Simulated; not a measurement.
Zr2HC: single-point calculation

The run: single-point calculation of Zr2HC (P4/mmm, 4 atoms in the cell). Method and program: DFT PBE, scalar-relativistic, plane waves, PAW, no spin polarisation.

The structure was made by swapping elements on the sites of another compound; it need not be a known phase. It belongs to a series of runs on one base structure; here: CaFeO2 type (P4/mmm, No. 123). Figures and captions count atoms from 1; the log counts them from 0 in places.

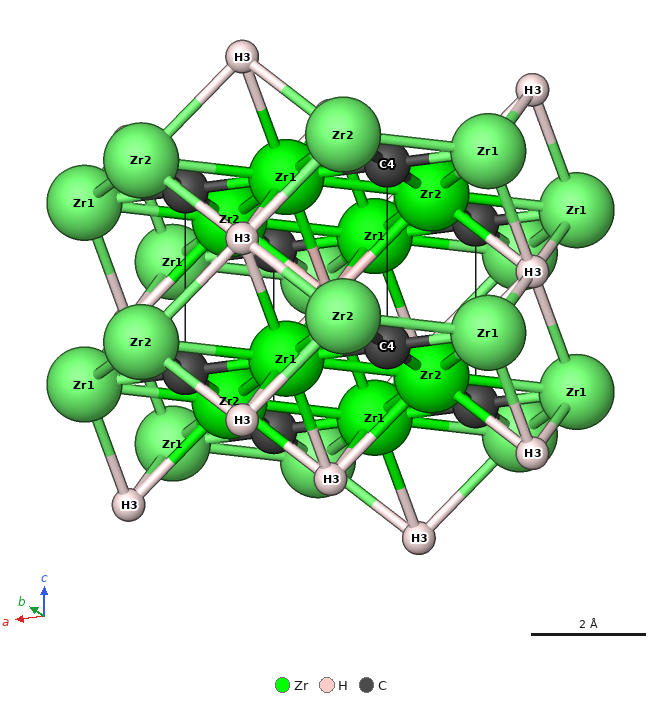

The structure (ball-and-stick view of the cell of the calculation, seen at an oblique angle; neighbours outside the cell are drawn fainter; atoms are numbered from 1 in the order of the input). An atom can appear more than once, as a periodic image. Near neighbours in the periodic cell (some may lie outside the picture): Zr has 2 C at 1.95 Å, 4 H at 2.57 Å and 4 Zr at 2.76 Å; H has 8 Zr at 2.57 Å; C has 4 Zr at 1.95 Å.

### The input
```yaml
crystal:
  lattice:
    - [3.8997428071, 0.0, 0.0]
    - [0.0, 3.8997428071, 0.0]
    - [0.0, 0.0, 3.3620483989]
  atoms:
    - { symbol: Zr, position: [0.5, 0.0, 0.0] }
    - { symbol: Zr, position: [0.0, 0.5, 0.0] }
    - { symbol: H, position: [0.5, 0.5, 0.5] }
    - { symbol: C, position: [0.0, 0.0, 0.0] }
basis:
  ecutwfc: 420
kpoints:
  mp_grid: { grid: [6, 6, 6] }
hamiltonian:
  xc: pbe
scf:
  occupations: { method: gaussian, width: 0.1 }
  lower_state_search: "off"
output:
  forces: true
  stress: true
  eigenvalues: true
```

Run on 1 thread of Intel Xeon (Sapphire Rapids), 16 GiB of memory available, shared host.

Run as:
```bash
dft run input.yaml --threads 1 --pin off --max-ram 2560MiB --backend cpu --events-out ev --progress --plain --runs-dir out
```

### Log
```
Engine: dft, x86_64-unknown-linux-gnu
Pseudopotentials: kind: paw
Pseudopotential: Zr, paw, valence charge 12, recommended cutoff 420 eV (normal), Zr.paw
Pseudopotential: H, paw, valence charge 1, recommended cutoff 420 eV (normal), H.paw
Pseudopotential: C, paw, valence charge 4, recommended cutoff 420 eV (normal), C.paw
Functional definition: PBE
  parameter kappa = 0.804
  parameter beta = 0.06672455060314922
  exchange = pbe_x(kappa = kappa, mu = beta*pi^2/3)
  correlation = pbe_c(beta = beta)
Crystal: 4 atoms, lattice volume = 51.130 Å³
Basis set: ecut = 420 eV, 1035 PW (Γ), exchange–correlation on 54×54×48 points (8 copies of the dense FFT grid, shifted against one another)
Bands: 19, of which v1, the nominal top of the filled ones, is band 15 counted from 1 (14 counted from 0)
Symmetry: 16 space group operations
Space group: P4/mmm (ITA 123), of the structure as read, at distance tolerance 3.7e-5 Å
k-points: 40 of 216
Non-local potential: Zr, projectors of the file, l = 0: 3, l = 1: 2, l = 2: 2, l = 3: 2
Non-local potential: H, projectors of the file, l = 0: 2, l = 1: 1
Non-local potential: C, projectors of the file, l = 0: 2, l = 1: 2, l = 2: 1
PAW form: soft (Blöchl's): semilocal exchange-correlation on the pseudo side does not see the compensation charge
PAW one-centre angular grid: Zr, 590 points (default); XC on 64 Gauss nodes
PAW one-centre angular grid: H, 110 points (default); XC on 64 Gauss nodes
PAW one-centre angular grid: C, 110 points (default); XC on 64 Gauss nodes
Initial density: superposition of atomic densities (neutral atoms: chi_scale 0, normalization atom), corrected by the library's trained network
Initial wavefunctions: pseudopotential atomic-orbital guess
Functional: x = pbe(κ = 0.804, μ = 0.2195149727645171), c = pbe(β = 0.06672455060314922)
SCF iter   1: F=—  HF=-8629.530509 eV  |F-HF|=—  |Δ(HF+E_count)|=         —  Δρ=1.04e-2  dr2=5.09e-2  ethr=1.77e-3  ⟨swp⟩=5.0  Hψ=3486  notcnv=0
preconditioner: auto → Kerker (q_TF=auto, 2.482 Å⁻¹)  [metal: Δε(μ)=0.054 eV  Ē_g=5.970 eV  σ=0.100 eV  W_gap=0.29  n_scr=18 (ndim 8)  ℏωp=18.7 eV  f_vac=0.000  D(μ)=1.32/eV (n_scr^D=6)]
SCF iter   2: F=—  HF=-8629.524749 eV  |F-HF|=—  |Δ(HF+E_count)|=   5.76e-3  Δρ=6.08e-3  dr2=1.64e-2  ethr=1.75e-4  ⟨swp⟩=1.1  Hψ=1084  notcnv=0
SCF iter   3: F=—  HF=-8629.522935 eV  |F-HF|=—  |Δ(HF+E_count)|=   1.81e-3  Δρ=1.50e-3  dr2=1.71e-3  ethr=5.65e-5  ⟨swp⟩=2.4  Hψ=1109  notcnv=0
SCF iter   4: F=—  HF=-8629.522653 eV  |F-HF|=—  |Δ(HF+E_count)|=   2.82e-4  Δρ=4.12e-4  dr2=8.70e-5  ethr=5.89e-6  ⟨swp⟩=2.0  Hψ=959  notcnv=0
SCF iter   5: F=—  HF=-8629.522696 eV  |F-HF|=—  |Δ(HF+E_count)|=   4.31e-5  Δρ=8.04e-5  dr2=3.09e-6  ethr=3.00e-7  ⟨swp⟩=2.2  Hψ=1017  notcnv=0
SCF iter   6: F=—  HF=-8629.522696 eV  |F-HF|=—  |Δ(HF+E_count)|=   2.36e-7  Δρ=1.94e-5  dr2=2.39e-7  ethr=1.07e-8  ⟨swp⟩=2.0  Hψ=1096  notcnv=0
SCF iter   7: F=-8629.522696 eV  HF=-8629.522696 eV  |F-HF|=7.37e-10  |Δ(HF+E_count)|=   2.95e-8  Δρ=3.56e-6  dr2=6.54e-9  ethr=3.45e-10  ⟨swp⟩=5.3  Hψ=2623  notcnv=0
SCF 1 converged in 7 iterations: F = -8629.522696 eV  dr2 = 6.54e-9
  greatest PAW one-centre occupation: 0.996 electrons in one spin orbital (limit 2), on the Zr atom at site 1 (counted from 0), in its partial waves of l = 0
```

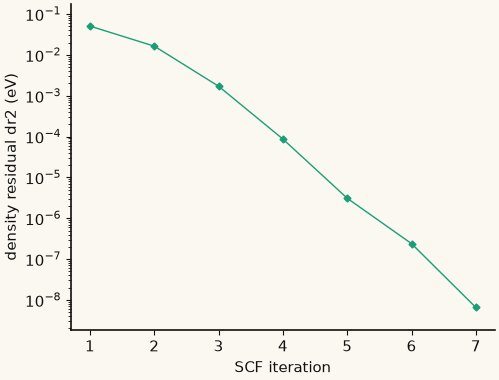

Convergence of the self-consistent field: density residual dr2 against the SCF iteration. The residual falls at every step.

```
SCF converged after 7 iterations
Free energy (F): -8629.522696 eV
Harris-Foulkes:  -8629.522696 eV  (|F-HF|=7.37e-10)
Internal energy: -8629.515821 eV  (E = F + TS)
E sigma→0 (E₀):  -8629.519259 eV
Entropy (-TS):   -0.006875 eV (-1.719 meV/atom)
Fermi energy:    14.315927 eV
--- Per-component energies (eV) ---
  E_band       = -149.134481
  E_kinetic    = 796.559852
  E_local      = -1516.676972  (includes V_loc(G=0)·N_el)
  E_nonlocal   = 193.215677
  E_hartree    = 505.593875
  E_xc         = -388.267753
  E_vxc        = -463.640622  (∫ρ·V_xc dr)
  E_paw        = -6009.390987  (= ΣΔE_a)
  E_vpaw       = -169.778400  (= ΣTr[D̂ρ^β])
  E_aug_tail   = -0.000942  (compensation charges beyond the density's cutoff)
  E_ewald      = -2210.548571
  E_smearing   = -0.006875  (= −TS)
  E_closure    = 0.000000  (closes the sum)
  Σ components = -8629.522696   (vs F -8629.522696, Δ=0.00e0)
--- Forces (eV/Å), atoms counted from 1 ---
  atom   1  Zr     0.00000000    -0.00000000     0.00000000
  atom   2  Zr     0.00000000     0.00000000     0.00000000
  atom   3  H      0.00000000     0.00000000     0.00000000
  atom   4  C     -0.00000000     0.00000000     0.00000000
  max |Σ_I F_I| component: 1.28e-29 eV/Å
--- Stress (GPa, compression-positive) ---
       82.455296       0.000000       0.000000
        0.000000      82.455296       0.000000
        0.000000       0.000000      -3.668527
  P = ⅓ Tr σ = 53.7474 GPa (537.474 kbar)
--- Band table (eV; the first three rows and the last of 40) ---
  k-point 0: bands = ["-34.1455", "-33.5850", "-13.2036", "-13.2036", "-12.0743", "-11.6085", "-11.4117", "-11.4117", "2.1110", "7.0754", "11.8245", "12.0183", "14.0277", "15.2575", "15.3508", "15.3508", "15.4518", "15.4518", "18.8688"]
  k-point 1: bands = ["-34.1380", "-33.5788", "-13.1926", "-13.1926", "-12.1776", "-11.6837", "-11.4054", "-11.4054", "2.2069", "7.4772", "11.8907", "11.9175", "13.9615", "14.3676", "14.3676", "15.6684", "15.6684", "16.0492", "17.8149"]
  k-point 2: bands = ["-34.1230", "-33.5664", "-13.1704", "-13.1704", "-12.3781", "-11.8313", "-11.3929", "-11.3929", "2.4036", "8.5031", "11.4422", "12.0283", "13.2228", "13.2518", "13.2518", "15.7378", "15.7378", "17.8775", "18.1751"]
  k-point 39: bands = ["-33.8352", "-33.8352", "-13.9366", "-13.1140", "-12.1583", "-12.1583", "-11.1826", "-11.0600", "7.8598", "8.1255", "8.2661", "8.6775", "8.6775", "15.1980", "15.1980", "17.6027", "17.6027", "17.8943", "18.8986"]
```

### Key numbers

```csv
quantity,value
outcome,converged
space group (tolerance 0.01 Å),P4/mmm (123)
electrons treated,29
free energy,−8629.5227 eV
Fermi energy,14.316 eV
gap on the k-point mesh,none (metallic)
pressure,53.75 GPa
largest force (length of the vector),under 0.001 eV/Å
wall time,1.7 s
peak memory,0.39 GiB
```
